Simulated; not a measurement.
# Neighbours in AlGaAs₂, shell by shell

AlGaAs₂, tetragonal, space group P4̄m2 (No. 115), with a = 4.009 Å and c = 11.326 Å. The picture shows the structure after relaxing cell and atoms with PBEsol.

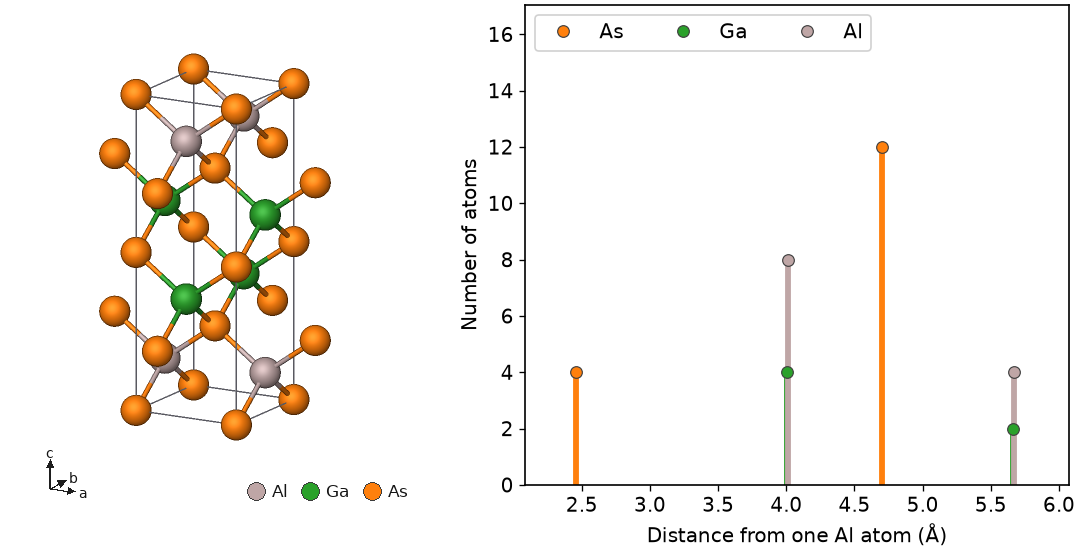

Counting outward from one Al, the atoms come in shells: 4 As at 2.46 Å, 4 Ga at 4.01 Å, 8 Al at 4.01 Å and 12 As at 4.70 Å. A pair distribution function has its peaks at these distances, each broadened by the atoms' motion. The nearest other Al atoms lie 4.01 Å away, 1.63 times as far as the first shell.

```
distance (Å)  element  atoms
       2.455       As      4
       4.007       Ga      4
       4.011       Al      8
       4.700       As     12
       5.663       Ga      2
       5.669       Al      4
```

The structure was constructed for the calculation and doesn't come from an experiment.

Measured cost: 17 s on 8 threads of Arm Neoverse V2, shared host (cell relaxation, PBEsol, AlGaAs2, 8 atoms, k-mesh 8×8×2, cutoff 420 eV).
